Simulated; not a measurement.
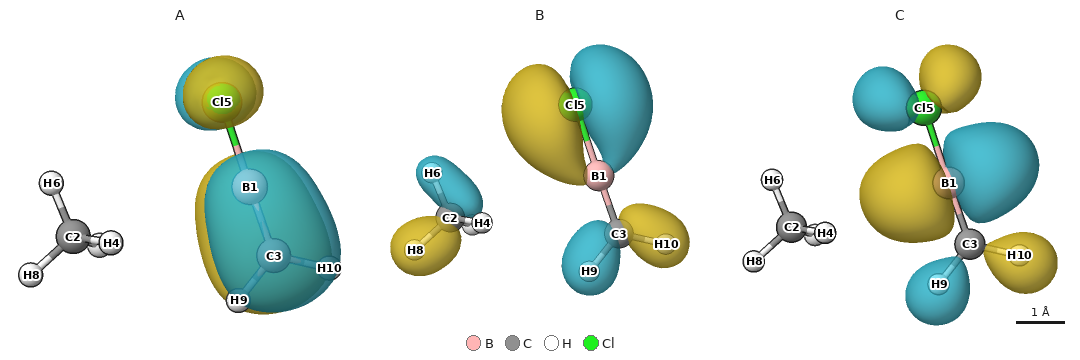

The picture shows: CH₂BCl···CH₄. Three frontier orbitals at ±0.1 Å⁻³ᐟ² (yellow and cyan are the two phases), in no order.

The product side of a reaction path; geometry: PBE0-D4/def2-TZVP.

Level of theory: RKS PBE0-D4/def2-TZVPP.

```yaml
atoms:
  - { symbol: B, position_ang: [-0.4369, 0.3850, -1.6593] }
  - { symbol: C, position_ang: [0.7450, 0.2669, 1.6256] }
  - { symbol: C, position_ang: [-1.0217, -0.8607, -1.5843] }
  - { symbol: H, position_ang: [1.1966, -0.3607, 0.8570] }
  - { symbol: Cl, position_ang: [0.2666, 1.9055, -1.7783] }
  - { symbol: H, position_ang: [1.2237, 1.2456, 1.6240] }
  - { symbol: H, position_ang: [-0.3211, 0.3826, 1.4288] }
  - { symbol: H, position_ang: [0.8814, -0.2033, 2.5990] }
  - { symbol: H, position_ang: [-0.9818, -1.4669, -0.6866] }
  - { symbol: H, position_ang: [-1.5518, -1.2937, -2.4258] }
```

Question: Order the three orbitals by energy and name them.

Answer: B is the HOMO−1 (−10.62 eV). Its weight (Hirshfeld) is mainly on Cl5 (about 70 %), B1 (about 10 %) and C3 (about 5 %); largely a lone pair of Cl5. A is the HOMO (−6.50 eV). It lies mainly on C3 (about 50 %), B1 (about 30 %) and Cl5 (about 10 %); π-bonding across C3–B1. C is the LUMO (−1.14 eV). It lies mainly on B1 (about 50 %), Cl5 (about 20 %) and C3 (about 15 %).

Question: What is the HOMO–LUMO gap?

Answer: 5.36 eV between the orbital energies.

Timing: the PBE0-D4/def2-TZVPP run behind this (10 atoms in its input) took 1.9 s of wall time on 4 threads of Arm Neoverse V1. The command was `dft run in.yaml --threads 4 --pin off --events-out ev --progress --plain --max-ram 9574MiB`. The host was shared, and the program was a development build.
